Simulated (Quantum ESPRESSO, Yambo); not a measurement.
# A GW chain in Yambo: WS2 (2H monolayer), part 3 of 3

Aim: the G0W0 gap of WS2 (2H monolayer) on PBE, step by step.

Quantum ESPRESSO 7.5 and Yambo 5.3.0; PBE and many-body steps on it, plane waves. Known limits of the many-body steps: not at the basis limit; no spin-orbit coupling.

So far. Step 3 (Bands along the symmetry lines): The gap is 1.811 eV, as in the run before at this level. Step 4 (Empty states on the mesh, 6×6×1 mesh, 79 bands): On this mesh the gap is 1.811 eV.

## 6. Screening and self-energy, 6×6×1 mesh, 79 bands, screening to 108.8 eV

G0W0 replaces the xc potential by the self-energy, built once from these orbitals. Only a window of levels is corrected, while the sums run over the empty bands that the input names.

This step: G0W0 on PBE, plane waves, norm-conserving pseudopotentials.

gw1.in reads:

```
HF_and_locXC
gw0
dyson
ppa
em1d
rim_cut
rim_w
RandQpts= 3000000
RandGvec= 100 RL
CUTGeo= "slab z"
RandGvecW= 9 RL
EXXRLvcs= 62 Ry
VXCRLvcs= 248 Ry
Chimod= "HARTREE"
% BndsRnXp
 1 | 79 |
%
NGsBlkXp= 8 Ry
% LongDrXp
 1 | 1 | 0 |
%
% GbndRnge
 1 | 79 |
%
DysSolver= "n"
ExtendOut
PPAPntXp= 27.21138 eV
% QPkrange
 7 | 7 | 12 | 15 |
 1 | 1 | 12 | 15 |
%
```

Run with:

```bash
$ OMP_NUM_THREADS=2 mpirun -n 2 yambo -F gw1.in -J gw1 -C gw1 > gw1.log
```

What it wrote:

```text
 Yambo, version 5.3.0

 [02] CORE Variables Setup
 =========================

  [... cell, symmetries and grids as in the set-up ...]

  [02.05] Energies & Occupations
  ==============================

  [X] === General ===
  [X] Electronic Temperature                        :  0.000000  0.000000 [eV K]
  [X] Bosonic    Temperature                        :  0.000000  0.000000 [eV K]
  [X] Finite Temperature mode                       : no
  [X] El. density                                   :  0.18475E+24 [cm-3]
  [X] Fermi Level                                   :  0.647889 [eV]

  [X] === Gaps and Widths ===
  [X] Conduction Band Min                           :  1.811258 [eV]
  [X] Valence Band Max                              :  0.000000 [eV]
  [X] Filled Bands                                  :  13
  [X] Empty Bands                                   :   14   79
  [X] Direct Gap                                    :  1.811258 [eV]
  [X] Direct Gap localized at k                     :   7
  [X] Indirect Gap                                  :  1.811258 [eV]
  [X] Indirect Gap between kpts                     :   7   7
  [X] Last valence band width                       :  1.187906 [eV]
  [X] 1st conduction band width                     :  1.058886 [eV]

 [03] Transferred momenta grid and indexing
 ==========================================

 IBZ Q-points                                      :   7
 BZ  Q-points                                      :   36

 K/Q-points units:
 rlu = crystal or reduced units; cc = cartesian coordinates; iku = interal k-units

 Q [1]          [rlu]:  0.000000  0.000000  0.000000
 Q [2]          [rlu]: -0.36896E-17  0.16667       0.0000
 Q [3]          [rlu]: -0.73792E-17  0.33333       0.0000
 Q [4]          [rlu]:  0.11069E-16 -0.50000       0.0000
 Q [5]          [rlu]:  0.166667  0.166667  0.000000
 Q [6]          [rlu]:  0.166667  0.333333  0.000000
 Q [7]          [rlu]:  0.333333  0.333333  0.000000

 [04] Coloumb potential Random Integration (RIM)
 ===============================================

 Performing RIM of v_slab

  [04.01] RIM initialization
  ==========================

  * Diagonal components only detected *

  8 x (sBL volume)        :  0.058041 [a.u.]
  sBZ random points       :  3000000
  Points outside the sBZ  :  24000829
  RL volume               :  0.261184 [a.u.]
  Integrated volume       :  0.261175 [a.u.]

  [04.02] RIM integrals
  =====================

  Gamma point sphere radius             :  0.047145 [a.u.]
  Points outside the sphere             :  2398884
  [Int_sBZ(q=0) 1/q^2]*(Vol_sBZ)^(-1/3) =:  7.613394
                                 should be <:  7.795600

  Summary of Coulomb integrals for non-metallic bands |Q|[au] RIM/Bare

  Q [1] 0.100000E-4 0.976627 * Q [2] 0.200783 1.066404
  Q [5] 0.347766 1.040604 * Q [3] 0.401565 1.032663
  Q [6] 0.531221 1.019831 * Q [4] 0.602348 1.015591
  Q [7] 0.695532 1.011635
  Non-periodic chartesian directions : none
  Optical renormalization            :  30.23562 [au]
  Polarizability dimension           : length

 [05] Coloumb potential CutOffslab
 =================================

 Cut directionsZ
 Slab Cutoff:Z
 Symmetry test passed : yes

 [06] Dipoles
 ============

  [06.01] Setup: observables and procedures
  =========================================

  [WARNING] [x,Vnl] slows the Dipoles computation. To neglect it rename the ns.kb_pp file

 [07] Dynamic Dielectric Matrix (PPA)
 ====================================

 [WR./gw1//ndb.pp]---------------------------------------------------------------
  Brillouin Zone Q/K grids (IBZ/BZ)                :    7   36    7   36
  RL vectors                                       :   9989 [WF]
  Coulomb cutoff potential                         : slab z
  Electronic Temperature                           :  0.000000 [K]
  Bosonic    Temperature                           :  0.000000 [K]
  PPA    diel. fun.  energies                      : Perdew, Burke & Ernzerhof(X)+Perdew, Burke & Ernzerhof(C)
  wavefunctions                                    : Perdew, Burke & Ernzerhof(X)+Perdew, Burke & Ernzerhof(C)
  Global Gauge                                     : length
  X matrix size                                    :   383
  X band range                                     :    1   79
  X e/h energy range                               : -1.000000 -1.000000 [eV]
  X Time ordering                                  : R
  X Hxc Kernel                                     : HARTREE
  X Drude frequency                                :  0.000000  0.000000
  X poles                                          :  100.0000 [o/o]
  RL vectors in the sum                            :   9989
  [r,Vnl] included                                 : yes
  Field direction                                  :  0.707107E-5  0.707107E-5   0.00000
  BZ energy Double Grid                            : no
  BZ energy DbGd points                            : 0
  BZ Q point size factor                           : -1.000000
  X Optical Averaged directions                    : none

 [08] Local Exchange-Correlation + Non-Local Fock
 ================================================

 [VXC] Plane waves :   62407
 [EXS] Plane waves :   7845

 QP @ state[ 1 ] K range:  1  1
 QP @ state[ 1 ] b range:  12  15
 QP @ state[ 2 ] K range:   7   7
 QP @ state[ 2 ] b range:  12  15

 [xc] Functional : Perdew, Burke & Ernzerhof(X)+Perdew, Burke & Ernzerhof(C)
 [xc] LIBXC used to calculate xc functional
  PP Number of Atomic Species                      :  2
  NLCC RL compoments                               :   62407
  PP Number of Atomic Species                      :  2
  NLCC RL compoments                               :   62407

 [xc] E_xc :  -12.19832 [Ha]
      E_xc :  -24.39663 [Ry]

  Local XC kind (lXC) : Perdew, Burke & Ernzerhof(X)+Perdew, Burke & Ernzerhof(C)
  Non-Local XC kind (nlXC) : Hartree-Fock

  Corrections @ K [1] :  [eV]
 <12|nlXC|12> = -17.23896 -0.56508E-17 <12|lXC|12> = -15.38888 -0.37763E-15
 <13|nlXC|13> = -15.23868 -0.56950E-17 <13|lXC|13> = -14.44281  0.47204E-16
 <14|nlXC|14> = -10.51608  0.33975E-17 <14|lXC|14> = -15.14438  0.23602E-16
 <15|nlXC|15> = -10.51607  0.21708E-17 <15|lXC|15> = -15.14438  0.52655E-32

  Corrections @ K [7] :  [eV]
 <12|nlXC|12> = -17.29464 -0.20634E-16 <12|lXC|12> = -14.09720 -0.94408E-16
 <13|nlXC|13> = -15.66568 -0.16552E-16 <13|lXC|13> = -15.21955  0.14161E-15
 <14|nlXC|14> = -12.01561 -0.47453E-17 <14|lXC|14> = -16.30511  0.43819E-33
 <15|nlXC|15> = -9.216560  0.13947E-17 <15|lXC|15> = -14.23286  0.10502E-30

  [08.01] Hartree-Fock occupations report
  =======================================

  [Hartree-Fock] === General ===
  [Hartree-Fock] Electronic Temperature             :  0.000000  0.000000 [eV K]
  [Hartree-Fock] Bosonic    Temperature             :  0.000000  0.000000 [eV K]
  [Hartree-Fock] Finite Temperature mode            : no
  [Hartree-Fock] El. density                        :  0.18475E+24 [cm-3]
  [Hartree-Fock] Fermi Level                        :  0.647889 [eV]

  [Hartree-Fock] === Gaps and Widths ===
  [Hartree-Fock] Conduction Band Min                :  2.020747 [eV]
  [Hartree-Fock] Valence Band Max                   : -0.362448 [eV]
  [Hartree-Fock] Filled Bands                       :  13
  [Hartree-Fock] Empty Bands                        :   14   79
  [Hartree-Fock] Direct Gap                         :  2.714865 [eV]
  [Hartree-Fock] Direct Gap localized at k          :  2
  [Hartree-Fock] Indirect Gap                       :  2.383195 [eV]
  [Hartree-Fock] Indirect Gap between kpts          :   2   5
  [Hartree-Fock] Last valence band width            :  0.825458 [eV]
  [Hartree-Fock] 1st conduction band width          :  5.477698 [eV]

 [09] Dyson equation: Newton solver
 ==================================

  [09.01] RIM-W interpolation
  ===========================

  [WARNING] RIM-W works only for 2D semiconductors with slab cutoff
  Found compatible q grid: 2D
  q_min[ 1 ]:  0.16667      0.14890E-11   0.0000     [rlu]
   0.166667  0.083333  0.000000 [iku]
  q_min[ 2 ]:  0.36896E-17  0.16667       0.0000     [rlu]
   0.36896E-17  0.16667       0.0000     [iku]
  G-vectors :   9
  G-vectors loaded:   65
  Number of interpolated frequencies:  2

  Evaluating coefficients q = 0
  Evaluating coefficients q = 0

  [09.02] RIM-W integrals
  =======================

  8 x (sBL volume)        :  0.058041 [a.u.]
  sBZ random points       :  3000000
  Points outside the sBZ  :  24000829
  RL volume               :  0.261184 [a.u.]
  Integrated volume       :  0.261175 [a.u.]

  [09.03] RIM integrals
  =====================

  Comparison between head Wc = W - v averages: < Wc > [au] RIM-W/RIM

   < -Wc [Q = 1] > 0.411952E-1 0.568040E-4 * < -Wc [Q = 2] > 0.005235 0.005019
   < -Wc [Q = 3] > 0.904455E-3 0.886190E-3 * < -Wc [Q = 4] > 0.304671E-3 0.301413E-3
   < -Wc [Q = 5] > 0.001319 0.001286 * < -Wc [Q = 6] > 0.430667E-3 0.425649E-3
   < -Wc [Q = 7] > 0.205276E-3 0.203890E-3

  Comparison between head Wc = W - v averages: < Wc > [au] RIM-W/RIM

   < -Wc [G = 1,G`=0] > 0.411952E-1 0.568040E-4 * < -Wc [G = 2,G`=0] >-0.002896 0.000000
   < -Wc [G = 3,G`=0] >-0.002896 0.000000 * < -Wc [G = 4,G`=0] > 0.516744E-4  0.00000
   < -Wc [G = 5,G`=0] > 0.516744E-4  0.00000 * < -Wc [G = 6,G`=0] > 0.161835E-3  0.00000
   < -Wc [G = 7,G`=0] > 0.161835E-3  0.00000 * < -Wc [G = 8,G`=0] >-0.378421E-4  0.00000
   < -Wc [G = 9,G`=0] >-0.378421E-4  0.00000

 [10] G0W0 (W PPA)
 =================

 [  GW  ] Bands range     :    1   79
 [GW/PPA] G damping       :  0.100000 [eV]

 QP @ state[ 1 ] K range:  1  1
 QP @ state[ 1 ] b range:  12  15
 QP @ state[ 2 ] K range:   7   7
 QP @ state[ 2 ] b range:  12  15

  Sc/G bands                                       :    1   79
  Sc/G damping                                     :  0.100000 ev
  Sc bands terminator                              : no
  Sx RL components                                 :   7845

  QP @ state[ 1 ] K range                          :  1  1
  QP @ state[ 1 ] b range                          :  12  15
  QP @ state[ 2 ] K range                          :   7   7
  QP @ state[ 2 ] b range                          :  12  15
  GF energies kind                                 : Perdew, Burke & Ernzerhof(X)+Perdew, Burke & Ernzerhof(C)
  GF WF`s kind                                     : Perdew, Burke & Ernzerhof(X)+Perdew, Burke & Ernzerhof(C)
  Xs energies kind                                 : Perdew, Burke & Ernzerhof(X)+Perdew, Burke & Ernzerhof(C)
  Xs WF`s kind                                     : Perdew, Burke & Ernzerhof(X)+Perdew, Burke & Ernzerhof(C)

 [14] Game Over & Game summary
```

This step gave:

```yaml
g0w0_gap_on_the_points_computed: 2.857 eV
starting_gap_on_the_mesh: 1.811 eV
k_of_the_valence_top: 0.3333, 0.3333, 0
k_of_the_conduction_bottom: 0.3333, 0.3333, 0
least_direct_g0w0_gap_on_the_computed_points: 2.857 eV
z_at_the_valence_top: 0.7547
z_at_the_conduction_bottom: 0.7537
```

The gap on the mesh goes from 1.81 eV to 2.86 eV, a correction of +1.05 eV.

Limits: finite bands, cutoff and mesh; no spin-orbit coupling. v1 is the top filled band, c1 the lowest empty one. The levels before and after the correction (eV, zero at the valence-band top of each column):

```
           conduction bottom  valence top
Kohn-Sham               1.81         0.00
     G0W0               2.86         0.00
```

```
                        level  energy (eV)
Kohn-Sham  (0.333 0.333 0) v2       -2.370
Kohn-Sham  (0.333 0.333 0) v1        0.000
Kohn-Sham  (0.333 0.333 0) c1        1.811
Kohn-Sham  (0.333 0.333 0) c2        3.334
     G0W0  (0.333 0.333 0) v2       -2.950
     G0W0  (0.333 0.333 0) v1        0.000
     G0W0  (0.333 0.333 0) c1        2.857
     G0W0  (0.333 0.333 0) c2        4.292
```

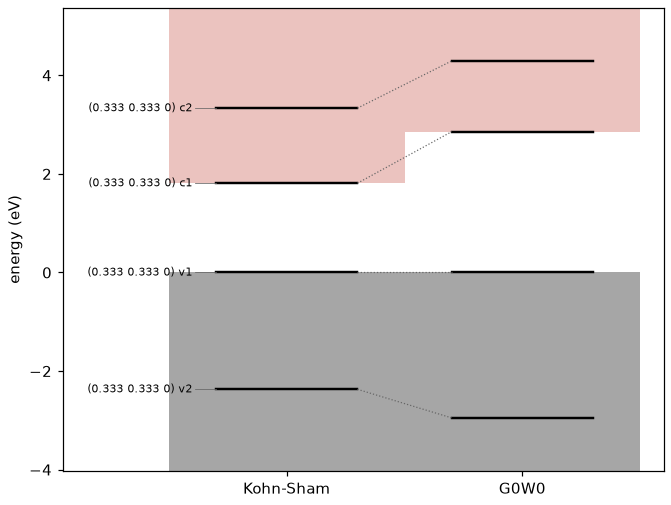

Levels before and after the correction. Shaded: valence and conduction bands.

## 7. Where the time went

Times are wall times on the hardware named with each run, good to a factor of about two.

```
                          step     time  memory (GiB)
                  ground state     13 s          0.39
bands along the symmetry lines    5.2 s          0.29
      empty states on the mesh     10 s          0.47
```

## 8. Results

```json
{"PBE gap": "1.81 eV, direct", "G0W0 gap on the mesh": "2.86 eV", "GW settings": "6×6×1 mesh, 79 bands, screening to 108.8 eV, Godby-Needs plasmon pole", "known limits": "not at the basis limit; no spin-orbit coupling"}
```

G0W0 moves the gap on the mesh from 1.81 eV to 2.86 eV (+1.05 eV), with Z of 0.75 and 0.75 at the edges. Only 2 of the mesh's irreducible points were corrected, so a valley elsewhere could overtake. The dearest step here is «screening and self-energy». Against experiment, by G0W0@PBE: the gap of 2.86 eV lies +0.14 eV from the measured 2.72 eV (electronic, 87 K, on graphite, 2015); the gap of 2.86 eV lies +0.72 eV from the measured 2.14 eV (transport, 240 K, 2014); the direct gap of 2.86 eV lies +0.13 eV from the measured 2.73 eV (electronic, 2014); the direct gap of 2.86 eV lies +0.88 eV from the measured 1.98 eV (exciton, 300 K, on SiO2/Si, 2019); the direct gap of 2.86 eV lies +0.89 eV from the measured 1.97 eV (exciton, on sapphire, 2021). An exciton line or allowed optical edge lies below the quasiparticle gap by the binding energy; a forbidden edge can push the onset above it. The computed sheet is free-standing; a substrate or cover screens it further and lowers both gap and binding, while the exciton line moves little. The calculation has static nuclei and no excitons; a measured gap holds zero-point and thermal motion, which mostly lowers it. A miss this large is more than these effects usually give: the weak screening of a free sheet binds excitons tightly, and optical edges lie far under the quasiparticle gap. With atoms this heavy the missing spin-orbit coupling can matter too. Bands and cutoff are finite, so the gap is not at the basis limit. The miss can reach some tenths of an eV and take either sign; the mesh is an error of its own. In the G0W0 run levels were corrected at 2 k points alone, so a gap called «on the mesh» is the least over those, and an edge elsewhere would be missed.

[Paths, hosts, dates, memory and timing lines, banners, echoed tables and standing remarks are left out of the program output.]

[Logs are printed without paths, hosts, clocks, repeated set-up lines and the standing remarks that a program may print on its own settings, such as how far it seeks lower states.]

[Runs of the session that timed out or met a known fault of the program may be left out.]

[Hosts, paths, dates, database ids (printed as entryN), source tags and the programs' standing remarks are cut or masked in the printed files.]
